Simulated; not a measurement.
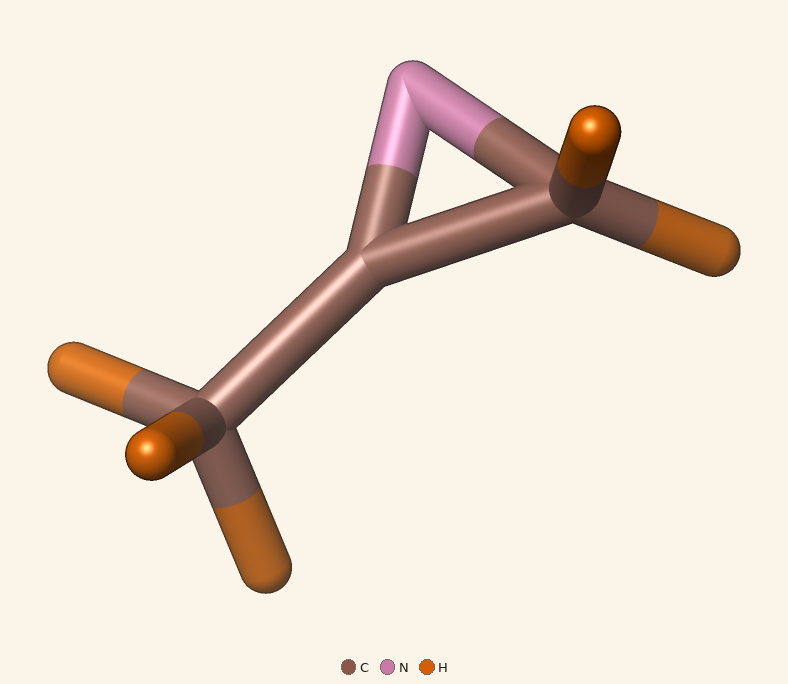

The picture shows the input geometry.

Input file:

```yaml
crystal:
  periodic: [false, false, false]
  atoms:
    - {symbol: C, position_ang: [-0.326363, 0.981674, -0.824342]}
    - {symbol: C, position_ang: [0.304363, -0.049780, 0.005619]}
    - {symbol: N, position_ang: [1.425997, -0.516348, 0.289929]}
    - {symbol: C, position_ang: [0.199608, -1.130994, 0.957536]}
    - {symbol: H, position_ang: [-1.034943, 0.520176, -1.516886]}
    - {symbol: H, position_ang: [-0.895356, 1.670227, -0.194452]}
    - {symbol: H, position_ang: [0.424977, 1.537349, -1.387033]}
    - {symbol: H, position_ang: [-0.079895, -2.130931, 0.634632]}
    - {symbol: H, position_ang: [0.070113, -0.927673, 2.017796]}
basis:
  gaussian: {orbitals: "6-31G*"}
hamiltonian: {xc: {name: r2SCAN}, dispersion: d3bjatm}
md: {timestep: 0.5 fs, n_steps: 50, ensemble: nvt_nose_hoover, temperature: 300, initial_velocities: maxwell_boltzmann, seed: 682}
```

It was started with:

```sh
dft run in.yaml --threads 2 --pin off --events-out ev --progress --plain --max-ram 4352MiB
```

Result (its end):

```
mean field -4677.40426831 eV, -171.8914364020 hartree, gradient 1.9e-5 eV, S^2 0.000000; 1 other end points of the search recorded, 0 dependent functions left out
the calculation of the forces begins
reference -4677.40427424 eV, -171.8914366198 hartree; 15, 15 occupied and 55, 55 virtual orbitals, 893 factors
md step    50: t =    25.00 fs  T =   103.9 K  F+E_penalty+E_count = -4677.44223302 eV  E_kin = 0.094038 eV  conserved = -4677.35224271 eV  (46 SCF iters)
Total energy: -4677.44223895 eV, -171.8928317971 hartree
Atom 0 at    -0.344855     0.979886    -0.831543 Å, force    -0.491899     0.460727    -0.825962 eV/Å
Atom 1 at     0.301726    -0.044258     0.002080 Å, force     1.721638    -1.099548     0.539053 eV/Å
Atom 2 at     1.468596    -0.527449     0.291370 Å, force    -2.029776     0.715053    -0.023361 eV/Å
Atom 3 at     0.188715    -1.130551     0.967681 Å, force    -0.036681     0.906819    -0.439561 eV/Å
Atom 4 at    -1.121458     0.514269    -1.563847 Å, force     1.249561     0.838258     1.226846 eV/Å
Atom 5 at    -0.847065     1.706898    -0.156244 Å, force    -0.216328    -0.456484    -0.323115 eV/Å
Atom 6 at     0.417042     1.598542    -1.370985 Å, force    -0.471510    -0.692414     0.041852 eV/Å
Atom 7 at    -0.114120    -2.090715     0.616107 Å, force    -0.148347    -0.931280    -0.307314 eV/Å
Atom 8 at    -0.059889    -0.955351     2.016084 Å, force     0.423342     0.258869     0.111561 eV/Å
Dipole moment:    -0.537009     0.228042    -0.128009 e Å
```

Self-consistency was reached.

Run time: the run behind this (9 atoms in its input) took 86 s of wall time on 2 threads of Arm Neoverse V1. The host was shared, and the program was a development build.
